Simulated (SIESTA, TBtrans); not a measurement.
# Green-function transport: 1 layer of CaO(001) between Li(100) leads, first of a series, part 2 of 4

How does the conductance change along a series of junctions, the first being 1 layer of CaO(001) between Li(100) leads? The current runs along the third cell vector; the first and last atoms are layers of the leads.

SIESTA 5.4.2 and TBtrans 5.4.2; PBE, numerical atomic orbitals (DZP), PseudoDojo norm-conserving files converted to PSML; Green functions with half-infinite leads (the session's first sound run).

So far. Step 2 (One principal layer of the lead): SIESTA lists orbital radii in bohr. The longest on the lead's atoms, 8.99 bohr, is 4.76 Å, so two such orbitals overlap up to 9.51 Å; the nearest atoms of layers two apart are 8.94 Å apart. The projectors of the pseudopotentials let the Hamiltonian reach a little farther than the overlap. Step 3 (The junction at zero bias, 15 atoms, case layers 1): This run is periodic; the leads' self-energies come in only at the next step.

## 4. T(E) at 0 V, 15 atoms, case layers 1

This step: PBE, numerical atomic orbitals (DZP), PseudoDojo norm-conserving files converted to PSML; Hamiltonian of the periodic cell between leads' self-energies (TBtrans 5.4.2).

T(E) comes from the Green function of the saved Hamiltonian with both leads attached, energy by energy.

TBT.fdf reads:

```
TS.Voltage 0 eV
TBT.HS DEV.TSHS
%block TBT.k
  14 0 0 0.0
  0 14 0 0.0
  0 0 1 0.0
%endblock TBT.k
%block TBT.Contour.line
  from -1.02 eV to 1.02 eV
  delta 0.04 eV
  method mid-rule
%endblock TBT.Contour.line
TBT.T.Bulk true
TBT.DOS.Gf true
TBT.T.Eig 0
TBT.Elecs.Eta 0.0001 eV
%include DEV.fdf
```

Launch:

```bash
$ OMP_NUM_THREADS=1 mpirun -n 4 tbtrans TBT.fdf > s0.tbt0.out
```

Output:

```text
[set-up: chosen lines alone; mixer, timer, moment and ruler lines and repeats of a warning are left out throughout]
                           *  WELCOME TO TBtrans  *
reinit: Reading from file TBT.fdf
reinit: System Label: DEV
tbt: Number of transport k-points = 100
tbt: Electronic temperature (reference)             =  300.0000 K
tbt: No applied bias
tbt:           >> Electrodes <<
tbt: >> Left
tbt:   Chemical shift                               =    0.000000 eV
tbt:   Electronic temperature                       =  300.000000 K
tbt:   Electrode self-energy imaginary Eta          =  0.1000E-03 eV
tbt: >> Right
tbt:   Chemical shift                               =    0.000000 eV
tbt:   Electronic temperature                       =  300.000000 K
tbt:   Electrode self-energy imaginary Eta          =  0.1000E-03 eV
ts:              >> TBtrans contour <<
 Left principal cell is extending out with 64 elements:
    Atom 4 connects with atom 1
    Orbital 23 connects with orbital 5
    Hamiltonian value: |H(23,2357)|@R=2 =  0.223E-02 eV
    Overlap          :  S(23,2357)|@R=2 = -0.655E-05
 Right principal cell is extending out with 64 elements:
    Atom 1 connects with atom 4
    Orbital 5 connects with orbital 23
    Hamiltonian value: |H(5,3551)|@R=-2 =  0.223E-02 eV
    Overlap          :  S(5,3551)|@R=-2 = -0.655E-05
Region (7): [A]-device
  [ 5 -- 11 ]
  [ 1 -- 4 ]
  [ 5 -- 11 ]
  [ 12 -- 15 ]
Region (2): [TRI] device region
tbt: [memory] sum of electrode and sparse: 1.870 MB
tbt: Estimated file size of DEV.TBT.nc: 2.011 MB
[...]
Currents (ensure entire Fermi function window):
Left -> Right, V [V] / I [A]:  0.00000     V /  0.00000     A
Left -> Right, V [V] / P [W]:  0.00000     V /  0.00000     W
```

The job ended after 4.3 s (4 MPI ranks of Arm Neoverse V2, shared host; peak memory 0.17 GiB).

This step gave:

| Quantity | Value |
| --- | --- |
| transmission at the Fermi level | 0.2089 |
| open channels of the lead | 1.229 |
| conductance | 0.2083 G₀ |
| conductance per area | 1.36e14 S/m² |
| thermopower | -5.239 μV/K |

One spin. The transmission by energy, zero at the Fermi level:

| energy (eV) | transmission |
| --- | --- |
| -1.000 | 0.0947 |
| -0.880 | 0.105 |
| -0.760 | 0.114 |
| -0.640 | 0.123 |
| -0.520 | 0.131 |
| -0.400 | 0.142 |
| -0.280 | 0.162 |
| -0.160 | 0.183 |
| -0.040 | 0.203 |
| 0.000 | 0.209 |
| 0.040 | 0.215 |
| 0.160 | 0.230 |
| 0.280 | 0.245 |
| 0.400 | 0.253 |
| 0.520 | 0.213 |
| 0.640 | 0.236 |
| 0.760 | 0.243 |
| 0.840 | 0.261 |
| 0.880 | 0.259 |
| 1.000 | 0.222 |

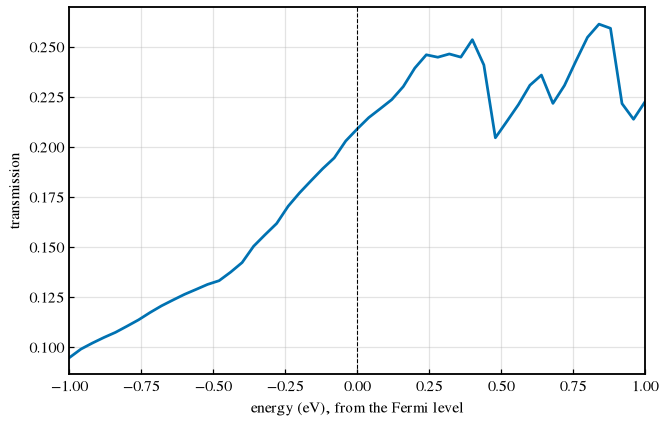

Transmission, plotted against energy.

At the mean Fermi level; k in fractions of b1, b2. Transmission by k, the first 40 of 100 rows:

| k1 | k2 | weight | t |
| --- | --- | --- | --- |
| -0.4286 | 0 | 0.0102 | 0.5624 |
| -0.3571 | 0 | 0.0102 | 0.005271 |
| -0.2857 | 0 | 0.0102 | 0.09656 |
| -0.2143 | 0 | 0.0102 | 0.2394 |
| -0.1429 | 0 | 0.0102 | 0.3946 |
| -0.07143 | 0 | 0.0102 | 0.5166 |
| 0 | 0 | 0.005102 | 0.5627 |
| 0.5 | 0 | 0.005102 | 0.7405 |
| -0.4286 | 0.07143 | 0.0102 | 0.4972 |
| -0.3571 | 0.07143 | 0.0102 | 0.006961 |
| -0.2857 | 0.07143 | 0.0102 | 0.09705 |
| -0.2143 | 0.07143 | 0.0102 | 0.2312 |
| -0.1429 | 0.07143 | 0.0102 | 0.3704 |
| -0.07143 | 0.07143 | 0.0102 | 0.4765 |
| 0 | 0.07143 | 0.0102 | 0.5166 |
| 0.07143 | 0.07143 | 0.0102 | 0.4765 |
| 0.1429 | 0.07143 | 0.0102 | 0.3704 |
| 0.2143 | 0.07143 | 0.0102 | 0.2312 |
| 0.2857 | 0.07143 | 0.0102 | 0.09705 |
| 0.3571 | 0.07143 | 0.0102 | 0.006961 |
| 0.4286 | 0.07143 | 0.0102 | 0.4972 |
| 0.5 | 0.07143 | 0.0102 | 0.679 |
| -0.4286 | 0.1429 | 0.0102 | 0.3605 |
| -0.3571 | 0.1429 | 0.0102 | 0.00942 |
| -0.2857 | 0.1429 | 0.0102 | 0.08864 |
| -0.2143 | 0.1429 | 0.0102 | 0.1973 |
| -0.1429 | 0.1429 | 0.0102 | 0.3004 |
| -0.07143 | 0.1429 | 0.0102 | 0.3704 |
| 0 | 0.1429 | 0.0102 | 0.3946 |
| 0.07143 | 0.1429 | 0.0102 | 0.3704 |
| 0.1429 | 0.1429 | 0.0102 | 0.3004 |
| 0.2143 | 0.1429 | 0.0102 | 0.1973 |
| 0.2857 | 0.1429 | 0.0102 | 0.08864 |
| 0.3571 | 0.1429 | 0.0102 | 0.00942 |
| 0.4286 | 0.1429 | 0.0102 | 0.3605 |
| 0.5 | 0.1429 | 0.0102 | 0.5597 |
| -0.4286 | 0.2143 | 0.0102 | 0.1866 |
| -0.3571 | 0.2143 | 0.0102 | 0.007308 |
| -0.2857 | 0.2143 | 0.0102 | 0.06342 |
| -0.2143 | 0.2143 | 0.0102 | 0.1356 |

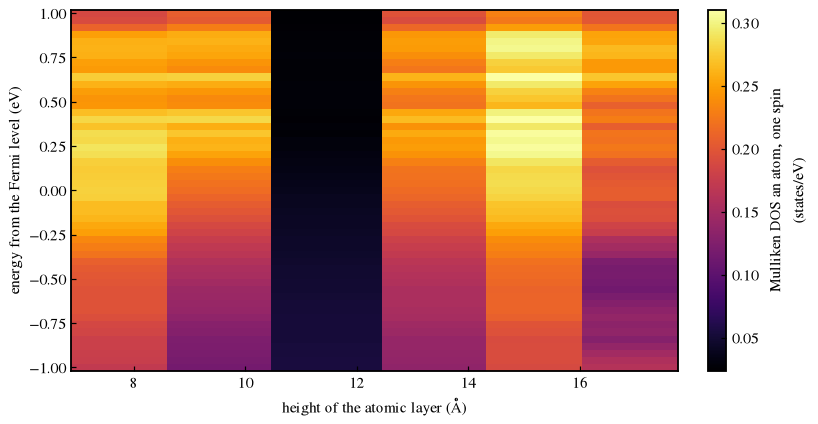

Mulliken DOS an atom, one spin over height of the atomic layer and energy from the Fermi level.

One spin. Table of open channels of the lead by energy, zero at the Fermi level:

| energy (eV) | open channels of the lead |
| --- | --- |
| -1.000 | 0.903 |
| -0.800 | 0.943 |
| -0.600 | 0.984 |
| -0.400 | 1.05 |
| -0.200 | 1.15 |
| 0.000 | 1.23 |
| 0.200 | 1.31 |
| 0.400 | 1.32 |
| 0.600 | 1.26 |
| 0.800 | 1.24 |
| 1.000 | 1.04 |

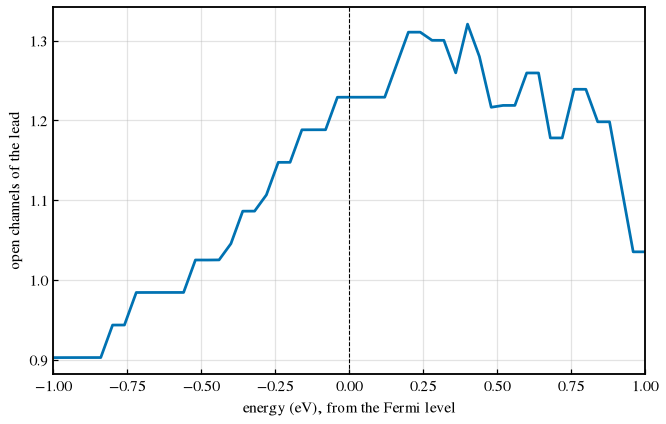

Open channels of the lead against energy.

One spin; device region. Table of density of states, device by energy, zero at the Fermi level; read off at these points:

| energy (eV) | density of states, device (states/eV) |
| --- | --- |
| -1.000 | 0.883 |
| -0.840 | 0.863 |
| -0.680 | 0.937 |
| -0.520 | 0.933 |
| -0.400 | 0.970 |
| -0.240 | 1.13 |
| -0.080 | 1.22 |
| 0.000 | 1.28 |
| 0.080 | 1.27 |
| 0.240 | 1.39 |
| 0.320 | 1.40 |
| 0.400 | 1.42 |
| 0.520 | 1.25 |
| 0.640 | 1.45 |
| 0.680 | 1.28 |
| 0.800 | 1.38 |
| 0.840 | 1.37 |
| 1.000 | 1.07 |

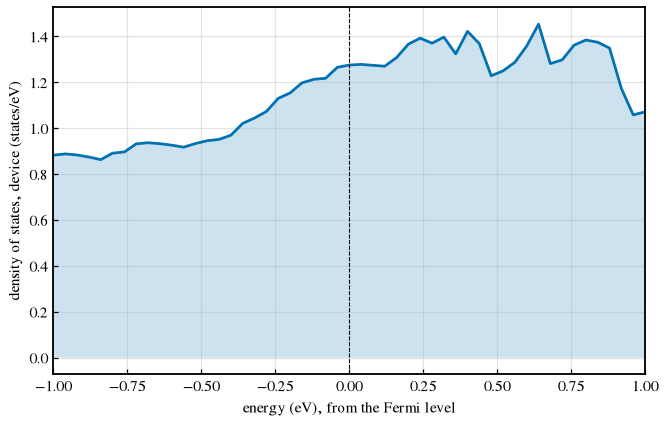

Density of states, device against energy.

The conductance is 0.208 G0. The thermopower is negative, since T(E) rises through the Fermi level. By hand: With G0 = 2e²/h = 77.48 µS, G = 0.208 × 77.48 µS = 16.1 µS, a resistance of 61.9 kΩ a cell. Mott's formula S = −(π²k²T/3e) d ln T/dE has the factor 7.33 µV/K × eV at 300 K; T(−0.05 eV) = 0.2007 and T(+0.05 eV) = 0.2156 give a slope of 0.716 per eV and S ≈ -5.25 µV/K, against -5.24 from the full integral. Per area that is a resistance of 0.00733 Ω µm², or 6.08 fΩ m² once the contact resistance of the lead's 1.225 channels (thermal mean) is taken off.

## 5. Self-consistent junction, 0 V, 16 atoms, case layers 2

This step: PBE, numerical atomic orbitals (DZP), PseudoDojo norm-conserving files converted to PSML; periodic run of the junction (SIESTA 5.4.2).

System of this step: 2 layers of CaO(001) between Li(100) leads. The cell holds 16 atoms: 12 Li, 2 O and 2 Ca. Cell: a = 3.440 Å, b = 3.440 Å, c = 25.340 Å, α = 90.0°, β = 90.0°, γ = 90.0°. Regions: left electrode layer, 4 atoms (4 Li); scattering region, 8 atoms (4 Li, 2 O and 2 Ca); right electrode layer, 4 atoms (4 Li). The structure's axis is c.

Changed here: layers 2.

DEV.fdf reads:

```
SystemLabel DEV
NumberOfAtoms 16
NumberOfSpecies 3
%block ChemicalSpeciesLabel
  1 3 Li
  2 8 O
  3 20 Ca
%endblock ChemicalSpeciesLabel
LatticeConstant 1.0 Ang
%block LatticeVectors
  3.440000 0.000000 0.000000
  0.000000 3.440000 0.000000
  0.000000 0.000000 25.340000
%endblock LatticeVectors
AtomicCoordinatesFormat Ang
%block AtomicCoordinatesAndAtomicSpecies
  0.000000 0.000000 0.860000 1
  1.720000 1.720000 2.580000 1
  0.000000 0.000000 4.300000 1
  1.720000 1.720000 6.020000 1
  0.000000 0.000000 7.740000 1
  1.720000 1.720000 9.460000 1
  1.720000 1.720000 11.460000 2
  0.000000 0.000000 11.460000 3
  0.000000 0.000000 13.880000 2
  1.720000 1.720000 13.880000 3
  0.000000 0.000000 15.880000 1
  1.720000 1.720000 17.600000 1
  0.000000 0.000000 19.320000 1
  1.720000 1.720000 21.040000 1
  0.000000 0.000000 22.760000 1
  1.720000 1.720000 24.480000 1
%endblock AtomicCoordinatesAndAtomicSpecies
XC.Functional GGA
XC.Authors PBE
PAO.BasisSize DZP
PAO.EnergyShift 0.01 Ry
PAO.SplitNorm 0.15
Mesh.Cutoff 300 Ry
ElectronicTemperature 300 K
Spin non-polarized
MaxSCFIterations 200
SCF.MustConverge true
SCF.DM.Tolerance 0.0001
SCF.H.Tolerance 0.001 eV
SCF.Mixer.Method Pulay
SCF.Mixer.Weight 0.05
SCF.Mixer.History 10
WriteMullikenPop 1
PAO.Polarization.NonPerturbative true
%block kgrid.MonkhorstPack
  8 0 0 0.0
  0 8 0 0.0
  0 0 2 0.0
%endblock kgrid.MonkhorstPack
%block TS.Elecs
  Left
  Right
%endblock TS.Elecs
%block TS.Elec.Left
  HS ELEC.TSHS
  DM-init bulk
  chemical-potential Left
  semi-inf-direction -A3
  electrode-position 1
  bulk true
  Eta 0.0001 eV
  Out-of-core true
  tbt.Out-of-core false
%endblock TS.Elec.Left
%block TS.Elec.Right
  HS ELEC.TSHS
  DM-init bulk
  chemical-potential Right
  semi-inf-direction +A3
  electrode-position end -1
  bulk true
  Eta 0.0001 eV
  Out-of-core true
  tbt.Out-of-core false
%endblock TS.Elec.Right
%block TS.ChemPots
  Left
  Right
%endblock TS.ChemPots
%block TS.ChemPot.Left
  mu V/2
  contour.eq
    begin
      C-Left
      T-Left
    end
%endblock TS.ChemPot.Left
%block TS.Contour.C-Left
  part circle
  from -70.0 eV + V/2 to -10 kT + V/2
  points 40
  method g-legendre
%endblock TS.Contour.C-Left
%block TS.Contour.T-Left
  part tail
  from prev to inf
  points 10
  method g-fermi
%endblock TS.Contour.T-Left
%block TS.ChemPot.Right
  mu -V/2
  contour.eq
    begin
      C-Right
      T-Right
    end
%endblock TS.ChemPot.Right
%block TS.Contour.C-Right
  part circle
  from -70.0 eV - V/2 to -10 kT - V/2
  points 40
  method g-legendre
%endblock TS.Contour.C-Right
%block TS.Contour.T-Right
  part tail
  from prev to inf
  points 10
  method g-fermi
%endblock TS.Contour.T-Right
TS.Elecs.Neglect.Principal true
TS.Contours.Eq.Pole 2.5 eV
%block TS.Contours.nEq
  neq
%endblock TS.Contours.nEq
%block TS.Contour.nEq.neq
  part line
  from -|V|/2 - 5 kT to |V|/2 + 5 kT
  delta 0.02 eV
  method mid-rule
%endblock TS.Contour.nEq.neq
Diag.ParallelOverK true
SaveElectrostaticPotential true
DM.UseSaveDM true
SolutionMethod diagon
TS.HS.Save true
```

Launch:

```bash
$ OMP_NUM_THREADS=1 mpirun -n 4 siesta DEV.fdf > s1.scf0.out
```

Output:

```text
[...]
initatomlists: Number of atoms, orbitals, and projectors:     16   116   158
siesta: k-grid: Number of k-points = 77
Attempting to read DM from file... Failed...
InitMesh: MESH = 36 x 36 x 270 = 349920
[...]
iscf     Eharris(eV)        E_KS(eV)     FreeEng(eV)     dDmax    Ef(eV) dHmax(eV)
[...]
scf:   13    -5359.154140    -5359.152451    -5359.159733  0.003316 -5.769711  0.107867
   scf:   14    -5359.152654    -5359.152660    -5359.159911  0.001269 -5.770282  0.016931
   scf:   15    -5359.152690    -5359.152679    -5359.159922  0.000467 -5.770175  0.002651
   scf:   16    -5359.152676    -5359.152677    -5359.159922  0.000048 -5.770110  0.000378
[...]
SCF Convergence by DM+H criterion
max |DM_out - DM_in|         :     0.0000481004
max |H_out - H_in|      (eV) :     0.0003784901
SCF cycle converged after 16 iterations
siesta:         Total =   -5359.152677
siesta:         Fermi =      -5.770110
Job completed
```

Run time: 17 s. Hardware: 4 MPI ranks; peak memory 0.89 GiB.

The potential energy less E_F, planar mean oscillates, so the rows of the table below give means over windows of 1.69 Å about each position, cut where the curve ends. Its maxima inside the range that stand out by 2 % of the span (Å: eV): 1.7: 0.459, 3.5: 0.461, 5.2: 0.467, 6.9: 0.398, 8.5: 0.765, 10.1: -1.09, 12.7: -1.73, 15.2: -1.09, 16.8: 0.765, 18.5: 0.398, 20.2: 0.467, 21.9: 0.461, 23.7: 0.459. Its minima: 0.8: -1.66, 2.5: -1.64, 4.3: -1.73, 6.0: -1.69, 7.7: -1.55, 9.6: -2.18, 11.4: -21.5, 13.9: -21.5, 15.8: -2.18, 17.6: -1.55, 19.3: -1.69, 21.0: -1.73, 22.8: -1.64, 24.5: -1.66.

Electrostatic, planar mean. Table of potential energy less E_F, planar mean by z; means over each step:

| z (Å) | potential energy less E_F, planar mean (eV) |
| --- | --- |
| 0.84 | -0.511 |
| 2.54 | -0.516 |
| 4.23 | -0.559 |
| 5.92 | -0.545 |
| 7.61 | -0.425 |
| 9.30 | -0.876 |
| 10.99 | -10.3 |
| 12.68 | -4.82 |
| 14.37 | -10.2 |
| 16.05 | -0.866 |
| 17.75 | -0.427 |
| 19.44 | -0.545 |
| 21.12 | -0.559 |
| 22.82 | -0.516 |
| 24.51 | -0.577 |

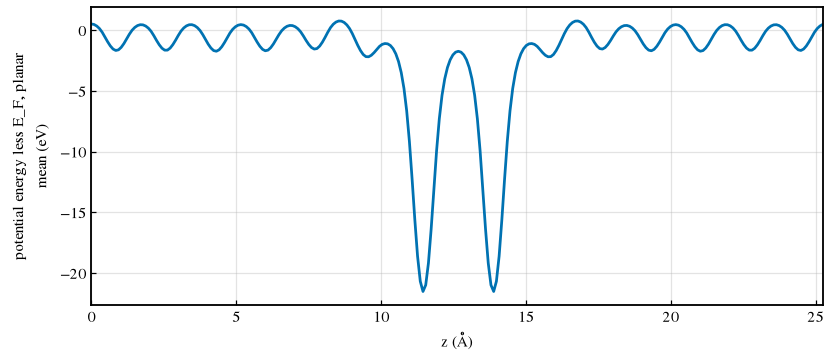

Potential energy less E_F, planar mean, plotted against z.

Counted from each run's Fermi level, the end layer's on-site energies lie 0.0091 eV from those of the bulk electrode, a small step on average.

## 6. Transmission at zero bias, 16 atoms, case layers 2

This step: PBE, numerical atomic orbitals (DZP), PseudoDojo norm-conserving files converted to PSML; Hamiltonian of the periodic cell between leads' self-energies (TBtrans 5.4.2).

TBT.fdf is that of step 4.

Launch:

```bash
$ OMP_NUM_THREADS=1 mpirun -n 4 tbtrans TBT.fdf > s1.tbt0.out
```

Output:

```text
[set-up: chosen lines alone; mixer, timer, moment and ruler lines and repeats of a warning are left out throughout]
                           *  WELCOME TO TBtrans  *
reinit: Reading from file TBT.fdf
reinit: System Label: DEV
tbt: Number of transport k-points = 100
tbt: Electronic temperature (reference)             =  300.0000 K
tbt: No applied bias
tbt:           >> Electrodes <<
tbt: >> Left
tbt:   Chemical shift                               =    0.000000 eV
tbt:   Electronic temperature                       =  300.000000 K
[...]
Overlap          :  S(23,2357)|@R=2 = -0.655E-05
 Right principal cell is extending out with 64 elements:
    Atom 1 connects with atom 4
    Orbital 5 connects with orbital 23
    Hamiltonian value: |H(5,3551)|@R=-2 =  0.223E-02 eV
    Overlap          :  S(5,3551)|@R=-2 = -0.655E-05
Region (8): [A]-device
  [ 5 -- 12 ]
  [ 1 -- 4 ]
  [ 13 -- 16 ]
Region (2): [TRI] device region
tbt: [memory] sum of electrode and sparse: 2.136 MB
tbt: Estimated file size of DEV.TBT.nc: 2.322 MB
[...]
Currents (ensure entire Fermi function window):
Left -> Right, V [V] / I [A]:  0.00000     V /  0.00000     A
Left -> Right, V [V] / P [W]:  0.00000     V /  0.00000     W
```

Run time: 4.7 s. Hardware: 4 MPI ranks; peak memory 0.18 GiB.

One spin. Table of transmission by energy, zero at the Fermi level:

| energy (eV) | transmission |
| --- | --- |
| -1.000 | 0.0175 |
| -0.800 | 0.0187 |
| -0.600 | 0.0200 |
| -0.400 | 0.0215 |
| -0.200 | 0.0235 |
| 0.000 | 0.0259 |
| 0.200 | 0.0287 |
| 0.400 | 0.0323 |
| 0.600 | 0.0364 |
| 0.800 | 0.0408 |
| 1.000 | 0.0455 |

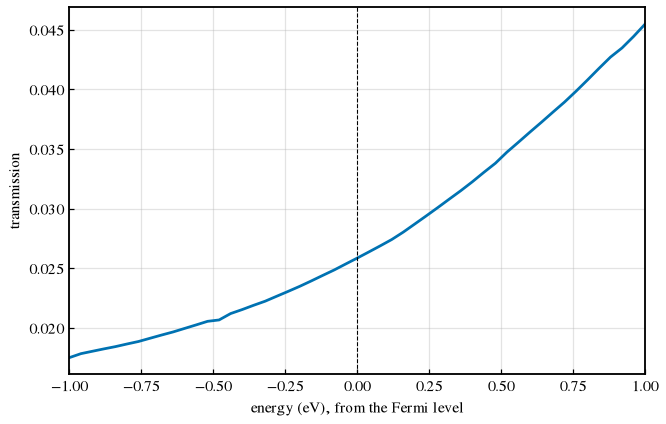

Transmission, plotted against energy.

The conductance is 0.0259 G0, 0.12 times that of the case layers 1. The thermopower is negative, since T(E) rises through the Fermi level. Per area that is a resistance of 0.0590 Ω µm².

## 7. Self-consistent junction, 0 V, 19 atoms, case layers 3

This step: PBE, numerical atomic orbitals (DZP), PseudoDojo norm-conserving files converted to PSML; periodic run of the junction (SIESTA 5.4.2).

System of this step: 3 layers of CaO(001) between Li(100) leads. The cell holds 19 atoms: 13 Li, 3 O and 3 Ca. Its edges and angles: a = 3.440 Å, b = 3.440 Å, c = 29.480 Å, α = 90.0°, β = 90.0°, γ = 90.0°. Regions: left electrode layer, 4 atoms (4 Li); scattering region, 11 atoms (5 Li, 3 O and 3 Ca); right electrode layer, 4 atoms (4 Li). The structure's axis is c.

Changed here: layers 3.

Changes to DEV.fdf since step 5:

```diff
@@ -1,3 +1,3 @@
 SystemLabel DEV
-NumberOfAtoms 16
+NumberOfAtoms 19
 NumberOfSpecies 3
@@ -12,3 +12,3 @@
   0.000000 3.440000 0.000000
-  0.000000 0.000000 25.340000
+  0.000000 0.000000 29.480000
 %endblock LatticeVectors
@@ -26,8 +26,11 @@
   1.720000 1.720000 13.880000 3
-  0.000000 0.000000 15.880000 1
-  1.720000 1.720000 17.600000 1
-  0.000000 0.000000 19.320000 1
-  1.720000 1.720000 21.040000 1
-  0.000000 0.000000 22.760000 1
-  1.720000 1.720000 24.480000 1
+  1.720000 1.720000 16.300000 2
+  0.000000 0.000000 16.300000 3
+  1.720000 1.720000 18.300000 1
+  0.000000 0.000000 20.020000 1
+  1.720000 1.720000 21.740000 1
+  0.000000 0.000000 23.460000 1
+  1.720000 1.720000 25.180000 1
+  0.000000 0.000000 26.900000 1
+  1.720000 1.720000 28.620000 1
 %endblock AtomicCoordinatesAndAtomicSpecies
```

Launch:

```bash
$ OMP_NUM_THREADS=1 mpirun -n 4 siesta DEV.fdf > s2.scf0.out
```

Output:

```text
[...]
initatomlists: Number of atoms, orbitals, and projectors:     19   144   197
siesta: k-grid: Number of k-points = 77
Attempting to read DM from file... Failed...
InitMesh: MESH = 36 x 36 x 320 = 414720
[...]
iscf     Eharris(eV)        E_KS(eV)     FreeEng(eV)     dDmax    Ef(eV) dHmax(eV)
[...]
scf:   17    -7059.620621    -7059.620620    -7059.639028  0.000058 -5.712807  0.002540
   scf:   18    -7059.620620    -7059.620620    -7059.639028  0.000030 -5.712800  0.002659
   scf:   19    -7059.620616    -7059.620618    -7059.639029  0.000243 -5.712619  0.001347
   scf:   20    -7059.620615    -7059.620616    -7059.639029  0.000043 -5.712590  0.000905
[...]
SCF Convergence by DM+H criterion
max |DM_out - DM_in|         :     0.0000429747
max |H_out - H_in|      (eV) :     0.0009049800
SCF cycle converged after 20 iterations
siesta:         Total =   -7059.620616
siesta:         Fermi =      -5.712590
Job completed
```

Elapsed: 25 s, on 4 MPI ranks; peak memory 0.94 GiB.

The potential energy less E_F, planar mean oscillates, so the rows of the table below give means over windows of 1.75 Å about each position, cut where the curve ends. Its first 14 maxima inside the range that stand out by 2 % of the span (Å: eV): 1.8: 0.482, 3.4: 0.461, 5.3: 0.459, 6.9: 0.403, 8.6: 0.781, 10.1: -1.06, 12.7: -1.69, 15.1: -1.68, 17.6: -1.06, 19.2: 0.780, 20.9: 0.401, 22.6: 0.492, 24.3: 0.464, 26.1: 0.480. Its first 14 minima: 0.8: -1.66, 2.6: -1.66, 4.3: -1.70, 6.0: -1.67, 7.7: -1.55, 9.5: -2.15, 11.4: -21.4, 13.9: -21.4, 16.3: -21.5, 18.2: -2.17, 20.1: -1.53, 21.7: -1.68, 23.5: -1.70, 25.2: -1.65.

Electrostatic, planar mean. The potential energy less E_F, planar mean by z; means over each step:

| z (Å) | potential energy less E_F, planar mean (eV) |
| --- | --- |
| 0.88 | -0.477 |
| 2.62 | -0.478 |
| 4.38 | -0.511 |
| 6.12 | -0.511 |
| 7.88 | -0.334 |
| 9.62 | -1.21 |
| 11.38 | -11.4 |
| 13.12 | -8.04 |
| 14.88 | -5.95 |
| 16.62 | -10.9 |
| 18.38 | -0.920 |
| 20.12 | -0.381 |
| 21.88 | -0.504 |
| 23.62 | -0.512 |
| 25.38 | -0.482 |
| 27.12 | -0.479 |
| 28.88 | -0.672 |

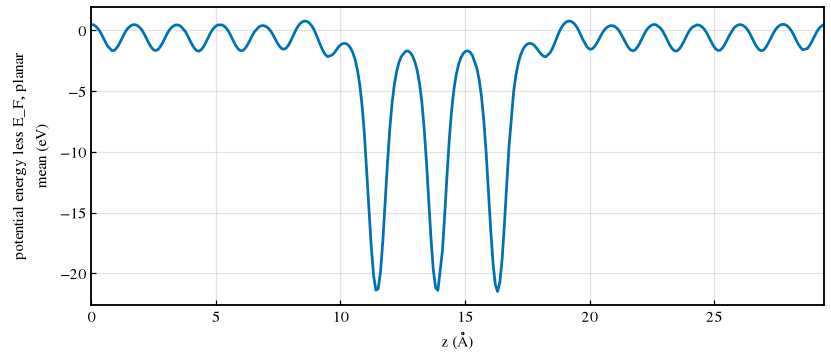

Potential energy less E_F, planar mean against z.

Counted from each run's Fermi level, the end layer's on-site energies lie 6.9e-4 eV from those of the bulk electrode, a small step on average.

[end of part 2 of 4]

[Logs are printed without paths, hosts, clocks, repeated set-up lines and the standing remarks that a program may print on its own settings, such as how far it seeks lower states.]

[Hosts, paths, dates, database ids (printed as entryN), source tags and the programs' standing remarks are cut or masked in the printed files.]

[The hand estimate by Mott's formula is printed only where it lies within 25 % of the full integral.]
